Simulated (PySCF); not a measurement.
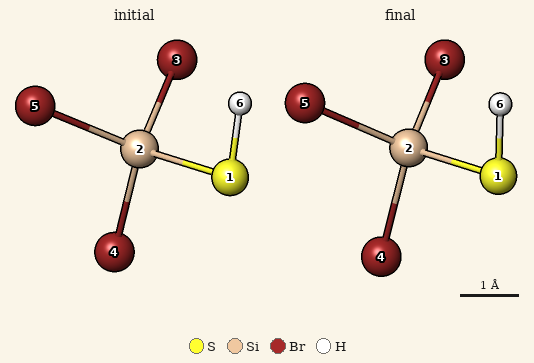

The structure of SiHSBr₃ before (left) and after (right) a relaxation, at one scale.

Style: ball-and-stick. Shown from a free direction.

The start comes from GFN2-xTB. Its atoms were then displaced at random by about 0.03 Å.

These are results of PBE0-D3(BJ)/def2-SVP geometry optimisation, gas phase in PySCF, not measurements. 

Q: Summarise the run.

A: The largest moves after the best rigid fit, 0.15 Å, are those of S1 and H6. By element the largest moves are H 0.15 Å, S 0.15 Å, Br 0.08 Å, Si 0.04 Å. Among the contacts that change: S1–Si2 2.226 → 2.120 Å, Si2–Br4 2.116 → 2.202 Å, S1–H6 1.324 → 1.353 Å, Si2–Br3 2.229 → 2.212 Å. Over 9 geometry steps the energy falls by 16.6 kJ/mol. Cost: 3.3 min on 1 thread of Arm Neoverse N1 (shared host).
